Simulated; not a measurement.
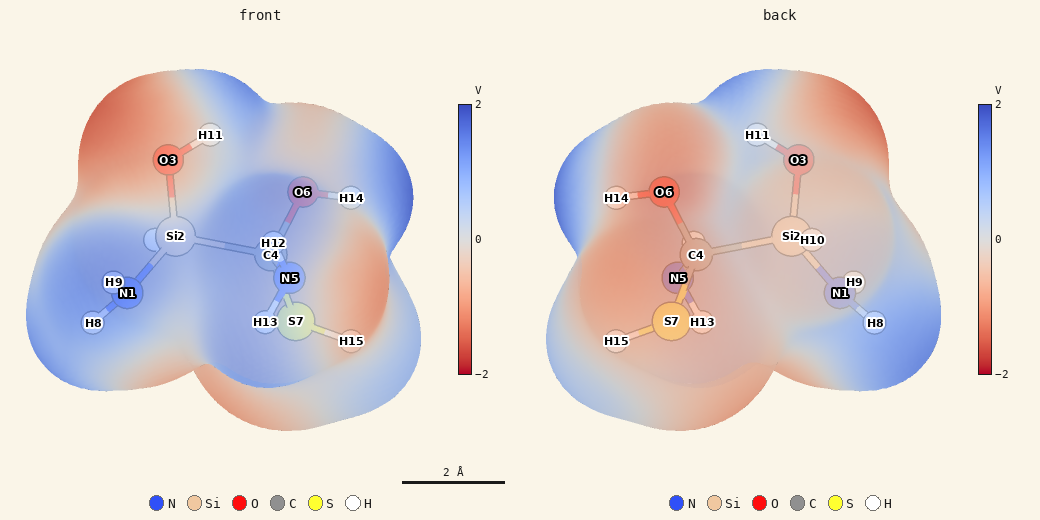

Figure 1: CH8N2O2SSi. The electrostatic potential painted on the density surface at 0.001 e/bohr³, seen from the front and from behind; the colour scale runs from red (negative) to blue (positive).

Method: RKS B3LYP-D4/def2-SVP.

```xyz
15

N    -2.0821    0.3492    0.0967
Si   -0.4912    0.7484    0.6126
O    -0.2641    0.1555    2.1580
C     0.8365   -0.2232   -0.3897
N     0.4368   -1.5850   -0.7257
O     1.9556   -0.2958    0.4636
S     1.1698    0.6797   -1.9739
H    -2.7066    1.0635   -0.2596
H    -2.5925   -0.4057    0.5432
H    -0.3006    2.2176    0.4637
H     0.6607   -0.1069    2.2871
H     0.1943   -2.0806    0.1363
H    -0.3999   -1.5692   -1.3107
H     2.6144   -0.8693    0.0372
H     1.6442   -0.4096   -2.6286
```

### Which sites attract a positive test charge, and which a negative one?

A positive charge is drawn to the negative regions and a negative charge to the positive ones. The most negative region (about −1.4 V) lies over O3, the most positive (about +1.5 V) over H14. O3 is a likely acceptor of a hydrogen bond.

Time and hardware: the B3LYP-D4/def2-SVP relaxation behind this (15 atoms in its input) took 62 s (wall time) on 2 threads of Intel Xeon 6975P-C (Granite Rapids), with a peak memory of 0.48 GiB. The host was shared, and the program was a development build.
